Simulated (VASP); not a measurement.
## Geometry relaxation, with input and output: CoSi2 (part 1 of 2)

CoSi2 (Fm-3m, 3 atoms in the cell), computed with Kohn-Sham DFT of a periodic cell, r2SCAN with rVV10, VASP PAW PBE potentials, recommended, no spin polarisation (VASP 6.6.1).

The structure was built on a prototype by a generator; it need not be a known phase. It belongs to a series of runs on one base structure; here: ladder = r2scan-rvv10.

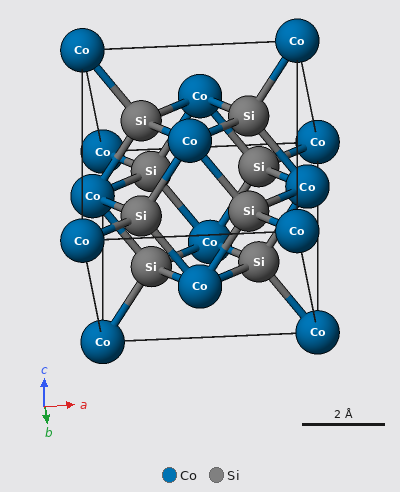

**Figure 1.** The input geometry (ball-and-stick view of the cell 4 times as large as that of the calculation, set on its symmetry axes, seen at an oblique angle).

## Results in brief

```json
{"quantity": "outcome", "value": "converged"}
{"quantity": "space group (tolerance 0.01 Å)", "value": "Fm-3m (225)"}
{"quantity": "electrons treated", "value": "17"}
{"quantity": "free energy", "value": "−31.7134 eV"}
{"quantity": "Fermi energy", "value": "10.382 eV"}
{"quantity": "gap on the k-point mesh", "value": "none (metallic)"}
{"quantity": "pressure", "value": "0.01 GPa"}
{"quantity": "final volume", "value": "37.36 Å³"}
{"quantity": "largest force (length of the vector) at the end", "value": "under 0.001 eV/Å"}
{"quantity": "final cell", "value": "a = 3.752 Å, b = 3.752 Å, c = 3.752 Å, α = 60.00°, β = 60.00°, γ = 60.00°"}
{"quantity": "hardware", "value": "1 thread of Intel Xeon (Granite Rapids), 64 GiB of memory available, shared host"}
{"quantity": "wall time", "value": "6 min"}
{"quantity": "peak memory", "value": "0.33 GiB"}
```

## Notes

The run has no spin polarisation, so a magnetic state may lie lower.

## INCAR
```
SYSTEM = CoSi2
ALGO = Normal
BPARAM = 11.95
CPARAM = 0.0093
EDIFF = 1E-6
EDIFFG = -0.005
ENCUT = 600
IBRION = 2
ISIF = 3
ISMEAR = 1
IVDW_NL = 2
LASPH = .True.
LCHARG = .False.
LMIXTAU = .True.
LREAL = .False.
LUSE_VDW = .True.
LWAVE = .False.
METAGGA = R2SCAN
NELM = 120
NSW = 60
PREC = Accurate
SIGMA = 0.1
```

## KPOINTS
```
k-points
0
Gamma
  14 14 14
  0 0 0
```

## POSCAR
```
CoSi2
1.0
    0.0000000000      2.6600000000      2.6600000000
    2.6600000000      0.0000000000      2.6600000000
    2.6600000000      2.6600000000      0.0000000000
Co Si
1 2
Direct
    0.0000000000      0.0000000000      0.0000000000
    0.2500000000      0.2500000000      0.2500000000
    0.7500000000      0.7500000000      0.7500000000
```

Launch command:
```bash
cat potpaw_PBE.64/Co/POTCAR potpaw_PBE.64/Si/POTCAR > POTCAR
mpirun -np 1 vasp_std > vasp.out
```

## OSZICAR
```
N       E                     dE             d eps       ncg     rms          rms(c)
DAV:   1     0.659967347894E+02    0.65997E+02   -0.79939E+03  2496   0.159E+03
DAV:   2    -0.305365656354E+02   -0.96533E+02   -0.90511E+02  2528   0.281E+02
DAV:   3    -0.354146310905E+02   -0.48781E+01   -0.46975E+01  3136   0.740E+01
DAV:   4    -0.355331868396E+02   -0.11856E+00   -0.11812E+00  3060   0.106E+01
DAV:   5    -0.355367705770E+02   -0.35837E-02   -0.35829E-02  3268   0.198E+00    0.162E+01
DAV:   6    -0.369506560451E+02   -0.14139E+01   -0.46798E+01  2948   0.154E+02    0.185E+01
DAV:   7    -0.316817718004E+02    0.52689E+01   -0.16637E+01  3220   0.110E+02    0.458E+00
DAV:   8    -0.317453589722E+02   -0.63587E-01   -0.15525E+00  3792   0.168E+01    0.333E+00
DAV:   9    -0.317065721594E+02    0.38787E-01   -0.32083E-01  3116   0.131E+01    0.646E-01
DAV:  10    -0.317131500015E+02   -0.65778E-02   -0.12437E-02  2844   0.116E+00    0.507E-01
DAV:  11    -0.317109894998E+02    0.21605E-02   -0.81312E-03  3248   0.190E+00    0.974E-02
DAV:  12    -0.317118379082E+02   -0.84841E-03   -0.21184E-03  3048   0.821E-01    0.593E-02
DAV:  13    -0.317120650080E+02   -0.22710E-03   -0.32886E-04  3048   0.313E-01    0.197E-02
DAV:  14    -0.317120565461E+02    0.84619E-05   -0.33763E-05  3016   0.969E-02    0.643E-03
DAV:  15    -0.317120677951E+02   -0.11249E-04   -0.12895E-06  2016   0.146E-02    0.504E-03
DAV:  16    -0.317120630749E+02    0.47202E-05   -0.11911E-06  1412   0.232E-02    0.735E-04
DAV:  17    -0.317120645428E+02   -0.14679E-05   -0.29930E-07  1376   0.113E-02    0.840E-04
DAV:  18    -0.317120640930E+02    0.44977E-06   -0.14555E-07  1344   0.659E-03
   1 F= -.31712064E+02 E0= -.31711868E+02  d E =-.317121E+02
       N       E                     dE             d eps       ncg     rms          rms(c)
DAV:   1    -0.317644677648E+02   -0.52403E-01   -0.63881E-01  2744   0.168E+01    0.216E+00
DAV:   2    -0.318841005746E+02   -0.11963E+00   -0.14244E+00  3168   0.273E+01    0.326E+00
DAV:   3    -0.317120010803E+02    0.17210E+00   -0.67581E-01  3208   0.196E+01    0.348E-01
DAV:   4    -0.317118751826E+02    0.12590E-03   -0.14854E-02  2608   0.931E-01    0.196E-01
DAV:   5    -0.317114274770E+02    0.44771E-03   -0.11548E-03  3548   0.752E-01    0.520E-02
DAV:   6    -0.317113891817E+02    0.38295E-04   -0.13163E-04  3244   0.122E-01    0.161E-02
DAV:   7    -0.317114330619E+02   -0.43880E-04   -0.22662E-05  2640   0.554E-02    0.943E-03
DAV:   8    -0.317114181802E+02    0.14882E-04   -0.74478E-06  2808   0.472E-02    0.395E-03
DAV:   9    -0.317114330781E+02   -0.14898E-04   -0.31630E-06  2420   0.232E-02    0.271E-03
DAV:  10    -0.317114289413E+02    0.41368E-05   -0.56609E-07  1332   0.170E-02    0.444E-04
DAV:  11    -0.317114297557E+02   -0.81439E-06   -0.64356E-08  1296   0.409E-03
   2 F= -.31711430E+02 E0= -.31711229E+02  d E =0.634337E-03
       N       E                     dE             d eps       ncg     rms          rms(c)
DAV:   1    -0.317292334886E+02   -0.17805E-01   -0.19140E-01  2728   0.921E+00    0.116E+00
DAV:   2    -0.317659371022E+02   -0.36704E-01   -0.43872E-01  3352   0.152E+01    0.183E+00
DAV:   3    -0.317136918066E+02    0.52245E-01   -0.20362E-01  3240   0.103E+01    0.209E-01
DAV:   4    -0.317134859360E+02    0.20587E-03   -0.33157E-03  2616   0.482E-01    0.916E-02
DAV:   5    -0.317133840280E+02    0.10191E-03   -0.34815E-04  3528   0.423E-01    0.211E-02
DAV:   6    -0.317133833781E+02    0.64987E-06   -0.46632E-05  2800   0.126E-01    0.169E-02
DAV:   7    -0.317133905192E+02   -0.71411E-05   -0.26979E-05  2840   0.115E-01    0.408E-03
DAV:   8    -0.317133933101E+02   -0.27909E-05   -0.14548E-06  1664   0.163E-02    0.234E-03
DAV:   9    -0.317133920399E+02    0.12702E-05   -0.45123E-07  1316   0.112E-02    0.120E-03
DAV:  10    -0.317133928268E+02   -0.78686E-06   -0.23832E-07  1296   0.105E-02
   3 F= -.31713393E+02 E0= -.31713195E+02  d E =-.132873E-02
```

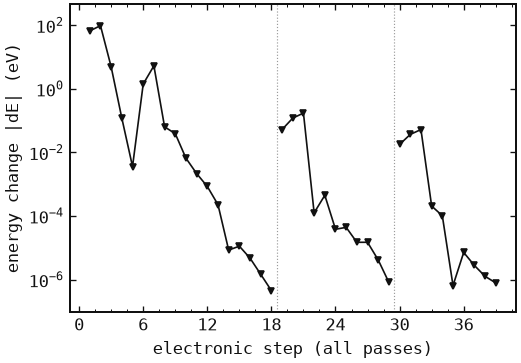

**Figure 2.** Convergence of the self-consistent field: energy change |dE| against the electronic step. Each stretch between dotted lines is the SCF of one geometry step of a relaxation. The 3 ionic steps take 10 to 18 electronic steps each. The density is held fixed in the first few steps, and dE rises again when its update begins.

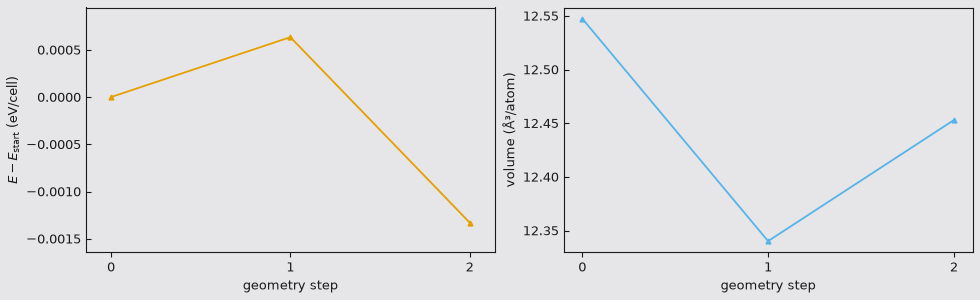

**Figure 3.** Progress of the relaxation, step by step (steps are counted from 0). Over 2 geometry steps the energy falls by 1.3 meV per cell of the calculation. All forces vanish by symmetry, so only the cell relaxes. No atom moves by more than 0.005 Å relative to the cell. The volume changes by −0.8 %, with a = b = c 5.320 → 5.307 Å (−0.3 %). Among the contacts that change: Co1–Si2 2.304 → 2.298 Å. The space group stays Fm-3m (No. 225). (Atoms are counted from 1 in the order of the input.)

## Parts of OUTCAR
```
SYSTEM = CoSi2
   BPARAM = 11.95
   EDIFF = 1E-6
   EDIFFG = -0.005
   ENCUT = 600
   IBRION = 2
   ISIF = 3
   ISMEAR = 1
   IVDW_NL = 2
   LASPH = .True.
   LREAL = .False.
   METAGGA = R2SCAN
   NELM = 120
   NSW = 60
   PREC = Accurate

 ion  position               nearest neighbor table
   1  0.000  0.000  0.000-   3 2.30   3 2.30   3 2.30   2 2.30   3 2.30   2 2.30   2 2.30   2 2.30

   2  0.250  0.250  0.250-   1 2.30   1 2.30   1 2.30   1 2.30   3 2.66   3 2.66   3 2.66   3 2.66
                             3 2.66   3 2.66
   3  0.750  0.750  0.750-   1 2.30   1 2.30   1 2.30   1 2.30   2 2.66   2 2.66   2 2.66   2 2.66
                             2 2.66   2 2.66

  LATTYP: Found a face centered cubic cell.
 ALAT       =     5.3200000000

  Lattice vectors:

 A1 = (   0.0000000000,   2.6600000000,   2.6600000000)
 A2 = (   2.6600000000,   0.0000000000,   2.6600000000)
 A3 = (   2.6600000000,   2.6600000000,   0.0000000000)

Analysis of symmetry for initial positions (statically):
=====================================================================
 Subroutine PRICEL returns:
 Original cell was already a primitive cell.

 Routine SETGRP: Setting up the symmetry group for a
 face centered cubic supercell.

 Subroutine GETGRP returns: Found 48 space group operations
 (whereof 48 operations were pure point group operations)
 out of a pool of 48 trial point group operations.

The static configuration has the point symmetry O_h .

Analysis of symmetry for dynamics (positions and initial velocities):
=====================================================================
 Subroutine PRICEL returns:
 Original cell was already a primitive cell.

 Routine SETGRP: Setting up the symmetry group for a
 face centered cubic supercell.

 Subroutine GETGRP returns: Found 48 space group operations
 (whereof 48 operations were pure point group operations)
 out of a pool of 48 trial point group operations.

The dynamic configuration has the point symmetry O_h .

 Subroutine INISYM returns: Found 48 space group operations
 (whereof 48 operations are pure point group operations),
 and found     1 'primitive' translations

----------------------------------------------------------------------------------------

                                     Primitive cell

  volume of cell :      37.6422

  direct lattice vectors                    reciprocal lattice vectors
     0.000000000  2.660000000  2.660000000    -0.187969925  0.187969925  0.187969925
     2.660000000  0.000000000  2.660000000     0.187969925 -0.187969925  0.187969925
     2.660000000  2.660000000  0.000000000     0.187969925  0.187969925 -0.187969925

  length of vectors
     3.761808076  3.761808076  3.761808076     0.325573460  0.325573460  0.325573460

  position of ions in fractional coordinates (direct lattice)
     0.000000000  0.000000000  0.000000000
     0.250000000  0.250000000  0.250000000
     0.750000000  0.750000000  0.750000000

  ion indices of the primitive-cell ions
   primitive index   ion index
                 1           1
                 2           2
                 3           3

----------------------------------------------------------------------------------------

 KPOINTS: k-points

Automatic generation of k-mesh.
 Grid dimensions read from file:
 generate k-points for:   14   14   14

 Generating k-lattice:

  Cartesian coordinates                     Fractional coordinates (reciprocal lattice)
    -0.013426423  0.013426423  0.013426423     0.071428571  0.000000000  0.000000000
     0.013426423 -0.013426423  0.013426423     0.000000000  0.071428571  0.000000000
     0.013426423  0.013426423 -0.013426423     0.000000000  0.000000000  0.071428571

  Length of vectors
     0.023255247  0.023255247  0.023255247

  Shift w.r.t. Gamma in fractional coordinates (k-lattice)
     0.000000000  0.000000000  0.000000000

 Subroutine IBZKPT returns following result:
 ===========================================

 Found    104 irreducible k-points:

 Following reciprocal coordinates:
            Coordinates               Weight
  0.000000  0.000000  0.000000      1.000000
  0.071429  0.000000  0.000000      8.000000
  0.142857  0.000000  0.000000      8.000000
  0.214286  0.000000  0.000000      8.000000
  0.285714  0.000000  0.000000      8.000000
  0.357143  0.000000  0.000000      8.000000
  0.428571  0.000000  0.000000      8.000000
  0.500000  0.000000  0.000000      4.000000
  0.071429  0.071429  0.000000      6.000000
  0.142857  0.071429  0.000000     24.000000
  0.214286  0.071429  0.000000     24.000000
  0.285714  0.071429  0.000000     24.000000
  0.357143  0.071429  0.000000     24.000000
  0.428571  0.071429  0.000000     24.000000
  0.500000  0.071429  0.000000     24.000000
 -0.428571  0.071429  0.000000     24.000000
 -0.357143  0.071429  0.000000     24.000000
 -0.285714  0.071429  0.000000     24.000000
 -0.214286  0.071429  0.000000     24.000000
 -0.142857  0.071429  0.000000     24.000000
 -0.071429  0.071429  0.000000     12.000000
  0.142857  0.142857  0.000000      6.000000
  0.214286  0.142857  0.000000     24.000000
  0.285714  0.142857  0.000000     24.000000
 [... further k-points ...]
```
